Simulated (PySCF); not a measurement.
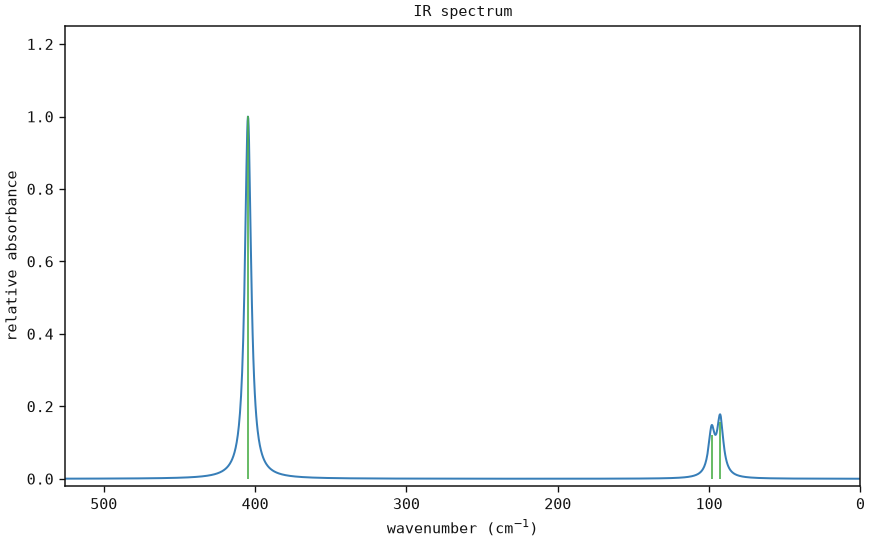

IR spectrum of InCl₃, singlet, at a minimum, with In as the central atom. Unscaled harmonic wavenumbers and double-harmonic intensities, PBE0/def2-SVP (ECP) with PySCF 2.14.0, isolated molecule. Structures are the lowest points that the searches found. Degenerate modes count as one line, with their intensities summed. Lorentzian lines of 5 cm⁻¹ full width. Close modes add up in the curve.

Which point group goes with this spectrum?

Answer. The calculation gave D3h. Its 6 modes give 4 distinct wavenumbers, 3 with an intensity of 0.05 km/mol or more.
```tsv
cm⁻¹	km/mol	symmetry
92.7	18.8	e' (×2)
98.3	14.6	a2''
347.5	0.0	a1'
404.7	119.3	e' (×2)
```

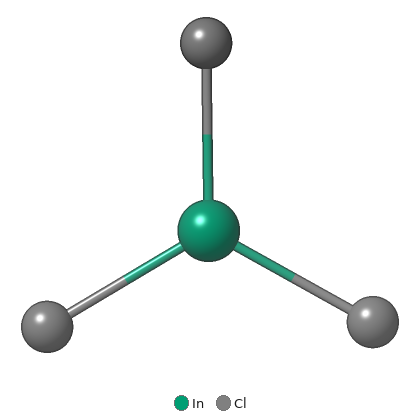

Known limits of this run: double-zeta basis on some or all atoms.

One of the runs behind this, made with PySCF (4 atoms in its input), took 22 s of wall time on 2 threads of Arm Neoverse N1. The host was shared with other jobs.
